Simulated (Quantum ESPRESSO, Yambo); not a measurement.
SnS2 (1T monolayer), treated twice.

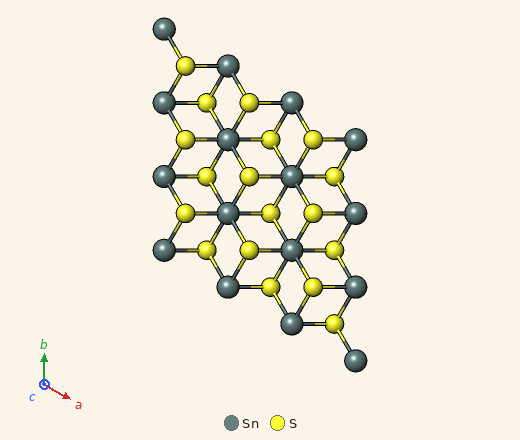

The structure (tin teal, sulfur yellow). 3×3×1 cells are drawn. Some periodic images of atoms are drawn too.

The cell holds 3 atoms: 1 Sn and 2 S. Its edges and angles: a = 3.705 Å, b = 3.705 Å, c = 15.000 Å, α = 90.0°, β = 90.0°, γ = 120.0°. Vacuum lies along c.

```xyz
3
Lattice="3.7050 0.0000 0.0000 -1.8525 3.2086 0.0000 0.0000 0.0000 15.0000" Properties=species:S:1:pos:R:3
Sn    0.0000    0.0000    7.5000
S     0.0000    2.1391    8.9803
S     1.8525    1.0695    6.0197
```

The structure was relaxed with PBE. The runs that relaxed it are not among those shown.

The first (Yambo, G0W0 on PBE, norm-conserving files, 6×6×1 mesh, 123 bands, screening to 129.3 eV, Godby-Needs plasmon pole) moved the gap on the mesh from 1.56 eV to 2.86 eV.

**Question.** What gap does the second give (Yambo, G0W0 on PBE, norm-conserving files, 6×6×1 mesh, 250 bands, screening to 163.3 eV, Godby-Needs plasmon pole)?

2.84 eV, that is −0.02 eV from the first. More bands and a higher cutoff deepen the correlation part, unequally for the two edges.

In the G0W0 run levels were corrected at 3 k points alone, so a gap called «on the mesh» is the least over those, and an edge elsewhere would be missed.

The norm-conserving file of at least one element keeps a d shell over frozen s and p shells of the same row. Exchange with those shells is missing from the self-energy, an error of 0.3 to 0.9 eV in cases checked, whose sign depends on which edge lies on those atoms.

Wall times in the study that this comes from, which may hold more runs than are used here (PBE, SnS2, 3 atoms, cutoff 64 Ry), all on 4 MPI ranks of Arm Neoverse V1, shared host:

| program | run | k-mesh | bands | wall time |
| --- | --- | --- | --- | --- |
| Quantum ESPRESSO's pw.x | SCF | 9×9×1 | – | 13 s |
| Quantum ESPRESSO's pw.x | states at fixed density | 6×6×1 | 250 | 69 s |

Each time is that of one step. Some steps read the files of earlier runs, which need not all be listed here.

[Paths, hosts, dates, memory and timing lines, banners, echoed tables and standing remarks are left out of the program output.]

[Logs are printed without paths, hosts, clocks, repeated set-up lines and the standing remarks that a program may print on its own settings, such as how far it seeks lower states.]

[Runs of the session that timed out or met a known fault of the program may be left out.]

[Hosts, paths, dates, database ids (printed as entryN), source tags and the programs' standing remarks are cut or masked in the printed files.]

[This study's Quantum ESPRESSO runs used version 7.5.]
